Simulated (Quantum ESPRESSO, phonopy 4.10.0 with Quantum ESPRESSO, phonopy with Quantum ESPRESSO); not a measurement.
# WSe2, 2 layers: zone-centre modes from displaced atoms, part 2 of 2

Is this structure of WSe2, 2 layers stable at the zone centre?

Quantum ESPRESSO 7.5; DFT LDA, plane waves, GBRV ultrasoft pseudopotentials (first level; the others are named where they enter).

So far. Step 4 (Force constants by phonopy, Quantum ESPRESSO LDA (own …): The lowest optical mode at Γ lies at 18 cm⁻¹. The 3 lowest optical modes, in which whole layers slide or breathe, lie at 18 and 28 cm⁻¹.

### Step 7. Force constants by phonopy, Quantum ESPRESSO PBEsol (own cell)

Level of this step: DFT PBEsol, plane waves, GBRV ultrasoft pseudopotentials (phonopy 4.10.0 with Quantum ESPRESSO).

Input file phonons.py:

```python
import numpy as np
import phonopy

ph = phonopy.load('phonopy_disp.yaml', produce_fc=False, is_nac=False)
f = np.load('forces.npy')
ph.forces = f - f.mean(axis=1, keepdims=True)
ph.produce_force_constants()
ph.symmetrize_force_constants()
ph.run_qpoints([[0, 0, 0]])
print('THz', np.round(ph.qpoints.frequencies[0], 3))
ph.set_irreps([0, 0, 0], degeneracy_tolerance=0.05)
ph.show_irreps()
```

Started as:

```sh
$ python phonons.py
```

Log:

```text
THz [-0.    -0.     0.     0.418  0.418  0.606  5.197  5.197  5.214  5.214
  7.392  7.392  7.393  7.393  7.436  7.452  9.234  9.241]

-------------------------------
  Irreducible representations
-------------------------------
q-point: [0. 0. 0.]
Point group: -3m
Point group at q-point: -3m

Original rotation matrices:

     1         2         3         4         5         6
 --------  --------  --------  --------  --------  --------
  1  0  0  -1  0  0   0 -1  0   0  1  0  -1  1  0   1 -1  0
  0  1  0   0 -1  0   1 -1  0  -1  1  0  -1  0  0   1  0  0
  0  0  1   0  0 -1   0  0  1   0  0 -1   0  0  1   0  0 -1

     7         8         9        10        11        12
 --------  --------  --------  --------  --------  --------
  0  1  0   0 -1  0   1 -1  0  -1  1  0  -1  0  0   1  0  0
  1  0  0  -1  0  0   0 -1  0   0  1  0  -1  1  0   1 -1  0
  0  0 -1   0  0  1   0  0 -1   0  0  1   0  0 -1   0  0  1

Transformation matrix:

 1.000  0.000  0.000
 0.000  1.000  0.000
 0.000  0.000  1.000

Rotation matrices after transformation matrix:

     E         i        C3        S6        C3        S6
 --------  --------  --------  --------  --------  --------
  1  0  0  -1  0  0   0 -1  0   0  1  0  -1  1  0   1 -1  0
  0  1  0   0 -1  0   1 -1  0  -1  1  0  -1  0  0   1  0  0
  0  0  1   0  0 -1   0  0  1   0  0 -1   0  0  1   0  0 -1

    C2'       sgd       C2'       sgd       C2'       sgd
 --------  --------  --------  --------  --------  --------
  0  1  0   0 -1  0   1 -1  0  -1  1  0  -1  0  0   1  0  0
  1  0  0  -1  0  0   0 -1  0   0  1  0  -1  1  0   1 -1  0
  0  0 -1   0  0  1   0  0 -1   0  0  1   0  0 -1   0  0  1

Character table:

  1 (  -0.000): Not found. Try adjusting tolerance value in IRREPS.
    ( 3,   0.0) ( 3, 180.0) ( 0,   0.0) ( 0,   0.0) ( 0,   0.0) ( 0,   0.0)
    ( 1, 180.0) ( 1,   0.0) ( 1, 180.0) ( 1,   0.0) ( 1, 180.0) ( 1,   0.0)

  4 (   0.418): Eg
    ( 2,   0.0) ( 2,   0.0) ( 1, 180.0) ( 1, 180.0) ( 1, 180.0) ( 1, 180.0)
    ( 0,   0.0) ( 0,   0.0) ( 0,   0.0) ( 0,   0.0) ( 0,   0.0) ( 0,   0.0)

  6 (   0.606): A1g
    ( 1,   0.0) ( 1,   0.0) ( 1,   0.0) ( 1,   0.0) ( 1,   0.0) ( 1,   0.0)
    ( 1,   0.0) ( 1,   0.0) ( 1,   0.0) ( 1,   0.0) ( 1,   0.0) ( 1,   0.0)

  7 (   5.197): Not found. Try adjusting tolerance value in IRREPS.
    ( 4,   0.0) ( 0,   0.0) ( 2, 180.0) ( 0,   0.0) ( 2, 180.0) ( 0,   0.0)
    ( 0,   0.0) ( 0,   0.0) ( 0,   0.0) ( 0,   0.0) ( 0,   0.0) ( 0,   0.0)

 11 (   7.392): Not found. Try adjusting tolerance value in IRREPS.
    ( 6,   0.0) ( 0,   0.0) ( 0,   0.0) ( 0,   0.0) ( 0,   0.0) ( 0,   0.0)
    ( 0,   0.0) ( 2,   0.0) ( 0,   0.0) ( 2,   0.0) ( 0,   0.0) ( 2,   0.0)

 17 (   9.234): Not found. Try adjusting tolerance value in IRREPS.
    ( 2,   0.0) ( 0,   0.0) ( 2,   0.0) ( 0,   0.0) ( 2,   0.0) ( 0,   0.0)
    ( 0,   0.0) ( 2,   0.0) ( 0,   0.0) ( 2,   0.0) ( 0,   0.0) ( 2,   0.0)
```

Numbers from this step:

| Property | Result |
| --- | --- |
| highest optical zone-centre mode (no LO-TO term) | 308.2 cm⁻¹ |
| lowest optical zone-centre mode | 13.94 cm⁻¹ |

No LO-TO term; unit eigenvectors of the mass-weighted matrix. The modes at Γ (shares of kinetic energy by element, %):

| mode | frequency (cm⁻¹) | W % | Se % |
| --- | --- | --- | --- |
| 1 | 0.0 | 54 | 46 |
| 2 | 0.0 | 54 | 46 |
| 3 | 0.0 | 54 | 46 |
| 4 | 13.9 | 54 | 46 |
| 5 | 13.9 | 54 | 46 |
| 6 | 20.2 | 54 | 46 |
| 7 | 173.4 | 0 | 100 |
| 8 | 173.4 | 0 | 100 |
| 9 | 173.9 | 0 | 100 |
| 10 | 173.9 | 0 | 100 |
| 11 | 246.6 | 46 | 54 |
| 12 | 246.6 | 46 | 54 |
| 13 | 246.6 | 46 | 54 |
| 14 | 246.6 | 46 | 54 |
| 15 | 248.1 | 0 | 100 |
| 16 | 248.6 | 0 | 100 |
| 17 | 308.0 | 46 | 54 |
| 18 | 308.2 | 46 | 54 |

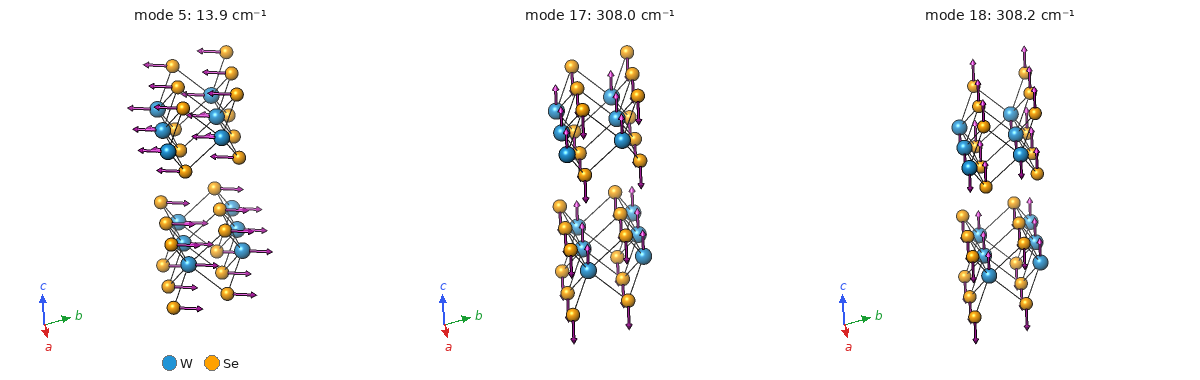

Displacement patterns of modes 5, 17 and 18 at Γ; arrows are exaggerated. 3×2×1 cells are drawn.

The highest optical mode goes from 312 cm⁻¹ in the first level to 308 cm⁻¹, in a cell 1.3 % larger, which alone would push it that way. The 3 lowest optical modes, in which whole layers slide or breathe, lie at 14 and 20 cm⁻¹.

### Step 8. Side by side: Quantum ESPRESSO LDA GBRV ultrasoft 40 (own cell) and Quantum ESPRESSO PBEsol GBRV ultrasoft 40 (own cell)

Modes are matched by rank at each shared wavevector, so modes of unlike symmetry can be paired where their order differs.

Numbers from this step:

- root-mean-square difference: 3.67 cm⁻¹
- largest difference: 7.53 cm⁻¹

The 12 of 15 modes that differ most. Frequencies side by side:

| q (reciprocal lattice) | mode | Quantum ESPRESSO LDA GBRV ultrasoft 40 (own cell) (cm⁻¹) | Quantum ESPRESSO PBEsol GBRV ultrasoft 40 (own cell) (cm⁻¹) |
| --- | --- | --- | --- |
| 0 0 0 | 4 | 18.01 | 13.94 |
| 0 0 0 | 5 | 18.01 | 13.94 |
| 0 0 0 | 6 | 27.74 | 20.21 |
| 0 0 0 | 9 | 176.5 | 173.9 |
| 0 0 0 | 11 | 249.7 | 246.6 |
| 0 0 0 | 12 | 249.7 | 246.6 |
| 0 0 0 | 13 | 249.8 | 246.6 |
| 0 0 0 | 14 | 249.8 | 246.6 |
| 0 0 0 | 15 | 251 | 248.1 |
| 0 0 0 | 16 | 252.4 | 248.6 |
| 0 0 0 | 17 | 311.4 | 308 |
| 0 0 0 | 18 | 312 | 308.2 |

The largest difference on the solved modes is 7.5 cm⁻¹, 2.4 % of the first level's highest frequency, between 28 and 20 cm⁻¹ as paired by rank.

### Step 9. The ladder

Results and cost are set side by side.

Optical modes at the zone centre, no LO-TO term; the CPU times of displaced-cell rows hold their relaxation where they had one. Levels:

| level | volume (Å³/atom) | highest (cm⁻¹) | median (cm⁻¹) | lowest optical (cm⁻¹) | imaginary modes | CPU time (s) |
| --- | --- | --- | --- | --- | --- | --- |
| Quantum ESPRESSO LDA GBRV ultrasoft 40 (own cell) | 37.85 | 312 | 249.7 | 18 | 0 | 5109 |
| Quantum ESPRESSO PBEsol GBRV ultrasoft 40 (own cell) | 38.35 | 308.2 | 246.6 | 13.9 | 0 | 5502 |

The highest mode spans 308.2 to 312.0 cm⁻¹ over the rows.

### Step 10. Results

```
space group after relaxation                                                          : P-3m1
highest and lowest optical mode, Quantum ESPRESSO LDA GBRV ultrasoft 40 (own cell)    : 312 and 18 cm⁻¹
highest and lowest optical mode, Quantum ESPRESSO PBEsol GBRV ultrasoft 40 (own cell) : 308 and 14 cm⁻¹
highest optical zone-centre mode (no LO-TO term) (first level)                        : 312.0 cm⁻¹
```

In words: With Quantum ESPRESSO LDA the optical modes of WSe2 at the zone centre run from 18 to 312 cm⁻¹, so it is stable at Γ. Each in its own relaxed cell, Quantum ESPRESSO PBEsol GBRV ultrasoft 40 misses Quantum ESPRESSO LDA GBRV ultrasoft 40 by 1.2 % of its highest frequency (root mean square). The rigid-layer modes lie at 18 and 28 cm⁻¹ with LDA; 14 and 20 cm⁻¹ with PBEsol. The shear modes among them rest on in-plane shifts of a few thousandths of an Å and are less sure than the breathing modes. Where modes are paired by rank, a crossing of modes can hide larger changes than these shares show. No row of the table has an imaginary mode at the zone centre; other wavevectors were not solved. These are harmonic frequencies at zero temperature: anharmonic shifts and linewidths and thermal expansion are left out. Spin-orbit coupling is left out, which can matter for the heavy elements here. The sheet is repeated along c with vacuum between and no cut of the Coulomb interaction. The slab follows the bulk's usual stacking. Volumes include the vacuum, so their changes are changes of area. Without a dispersion term the binding between layers is left to the functional's own error: LDA binds by chance, gradient-corrected functionals hardly bind.

Measured cost of this study's runs, whether or not they are used above (Quantum ESPRESSO, WSe2, 6 atoms, k-mesh 9×9×1), all on 4 threads of Arm Neoverse V1, shared host:

| run | level | supercell | wall time |
| --- | --- | --- | --- |
| relax cell and atoms | LDA | – | 13 min |
| forces on displaced supercells | LDA | 1×1×1 | 8.5 min |
| forces on displaced supercells | PBEsol | 1×1×1 | 8.7 min |

[Host names and launcher messages were left out of these logs when they were recorded.]

[Logs are printed without paths, hosts, clocks, repeated set-up lines and the standing remarks that a program may print on its own settings, such as how far it seeks lower states.]

[Hosts, paths, dates, database ids (printed as entryN), source tags and the programs' standing remarks are cut or masked in the printed files.]
